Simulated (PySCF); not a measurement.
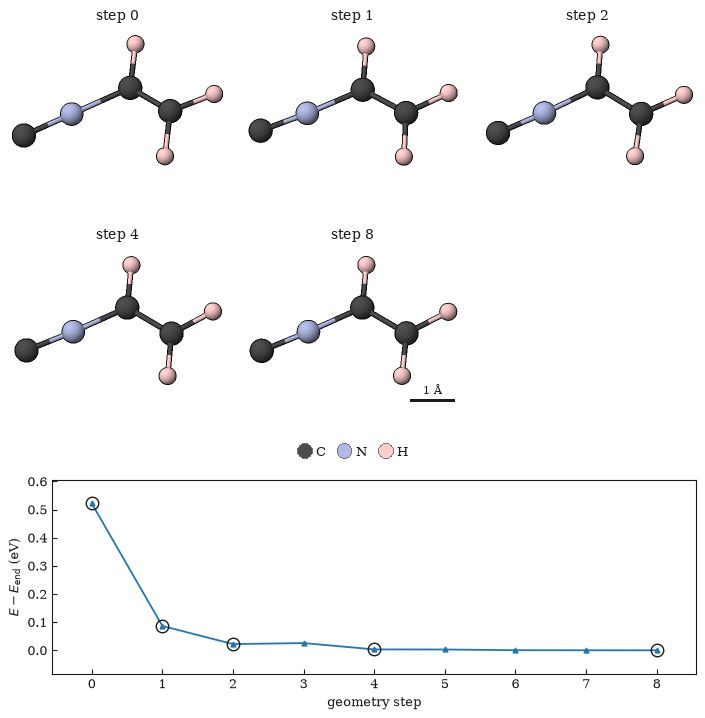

Frames of a relaxation of C3H3N, marked on the history of the run. The picture is a ball-and-stick view, seen at a tilt.

The start comes from MMFF94s. Its atoms were then displaced at random by about 0.03 Å.

Theory: PySCF 2.14.0, density-fitted response routines, PBE0-D3(BJ)/def2-SVP geometry optimisation, gas phase. 

Question: Describe the path.

Answer: After 8 geometry steps the energy has fallen by 0.522 eV. The atom that moves furthest after the best rigid fit is a C atom (0.12 Å). By element the largest moves are C 0.12 Å, H 0.11 Å, N 0.07 Å. Among the contacts that change: C–N 1.491 → 1.372 Å, C–C 1.283 → 1.335 Å, C–N 1.215 → 1.177 Å, C–H 1.118 → 1.092 Å. Among the angles between lasting bonds that change: N–C–H 117.4° → 114.5°, H–C–H 116.0° → 118.8°, N–C–C 121.2° → 123.4°. From step 0 to 1: a C atom moves most (0.16 Å), energy −0.435 eV. From step 1 to 2: C and H atoms move most (0.10 Å), energy −0.064 eV. From step 2 to 4: an H atom moves most (0.08 Å), energy −0.019 eV. From step 4 to 8: a C atom moves most (0.03 Å), energy −0.003 eV.

```
step  E − E(0), eV
   0        0.0000
   1       -0.4354
   2       -0.4999
   3       -0.4963
   4       -0.5188
   5       -0.5191
   6       -0.5216
   7       -0.5218
   8       -0.5221
```

Cost: the PBE0-D3(BJ)/def2-SVP geometry optimisation behind this (7 atoms in its input) took 11 s on one thread of Arm Neoverse V1, with a peak memory of 0.3 GiB. The host was shared with other jobs, which can slow a run.
